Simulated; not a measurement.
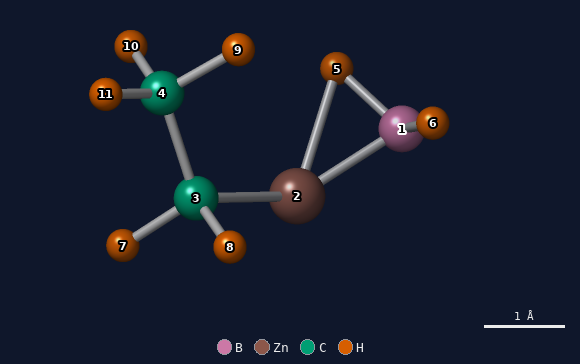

C2H7BZn (coarse preliminary run), before the relaxation. The picture is a ball-and-stick view, seen from a free direction.

The start comes from a force field.

Computed with RKS PBE-D4/def2-SVP.

Input
```yaml
crystal:
  periodic: [false, false, false]
  atoms:
    - {symbol: B, position_ang: [-0.321500, 2.419100, -0.090500]}
    - {symbol: Zn, position_ang: [0.755000, 1.290400, 0.216300]}
    - {symbol: C, position_ang: [0.651900, -0.567500, 0.548000]}
    - {symbol: C, position_ang: [-0.210300, -1.249600, -0.382900]}
    - {symbol: H, position_ang: [-0.177300, 1.975400, -1.181600]}
    - {symbol: H, position_ang: [-1.183200, 2.016000, 0.616600]}
    - {symbol: H, position_ang: [1.731300, -0.986800, 0.438000]}
    - {symbol: H, position_ang: [0.395100, -0.688400, 1.607100]}
    - {symbol: H, position_ang: [-1.295900, -0.815000, -0.205300]}
    - {symbol: H, position_ang: [0.043600, -1.102400, -1.405100]}
    - {symbol: H, position_ang: [-0.323200, -2.348200, -0.140000]}
basis:
  gaussian: {orbitals: def2-SVP}
hamiltonian: {xc: pbe, dispersion: d4}
relax: {f_tol: 0.03, max_steps: 200}
```

Run as
```bash
dft run in.yaml --threads 4 --pin off --events-out ev --progress --plain --max-ram 10444MiB
```

**What does the optimiser find from here?**

Over 15 accepted moves (16 points after the start) the energy falls by 356.8 kJ/mol. Largest force component: 7.8 eV/Å at the start, 0.0085 eV/Å at the end. The line search rejected the trial step at point 13 of the run, counted from 0. The largest move after the best rigid fit is that of H6, 1.71 Å. By element the largest moves are H 1.71 Å, Zn 0.70 Å, C 0.65 Å, B 0.59 Å. Some distances before and after: Zn2–H5 1.815 → 2.921 Å, B1–Zn2 1.590 → 2.073 Å, C3–C4 1.441 → 1.537 Å, Zn2–C3 1.890 → 1.971 Å. Among the angles between lasting bonds that change: B1–Zn2–C3 134.0° → 179.9°, Zn2–B1–H5 80.2° → 122.7°, Zn2–B1–H6 97.8° → 122.8°. The run took 19 s on 4 threads of Arm Neoverse V2 (shared host).

Step by step:

```csv
step,"E − E(0), kJ/mol","largest force component, eV/Å",note
0,0.00,7.8166,
1,-150.59,4.3535,
2,-240.42,1.3965,
3,-273.16,0.7604,
4,-297.54,0.5661,
5,-315.20,0.4757,
6,-327.68,0.4524,
7,-334.33,0.6578,
8,-342.67,0.3229,
9,-348.72,0.2865,
10,-352.61,0.4055,
11,-354.52,0.4613,
12,-356.39,0.1151,
13,-356.15,0.1273,rejected
14,-356.62,0.0551,
15,-356.73,0.0109,
16,-356.76,0.0085,
```

Final geometry:

```xyz
11

B    -0.3722    3.0013   -0.1597
Zn    0.1136    1.0178    0.1985
C     0.5778   -0.8671    0.5388
C    -0.1659   -1.8944   -0.3287
H    -0.1228    3.5626   -1.2162
H    -0.9303    3.7061    0.6681
H     1.6781   -0.9779    0.4034
H     0.3981   -1.0756    1.6182
H    -1.2666   -1.8461   -0.1869
H     0.0199   -1.7421   -1.4135
H     0.1357   -2.9415   -0.1015
```

The end point in the same view:

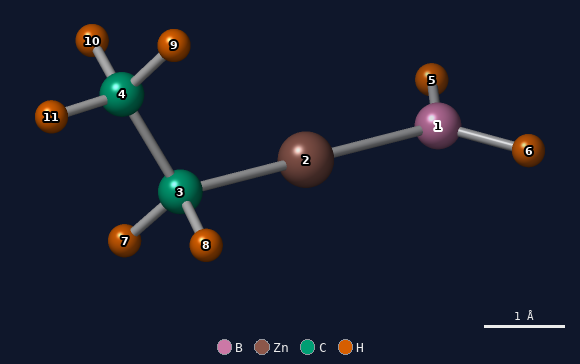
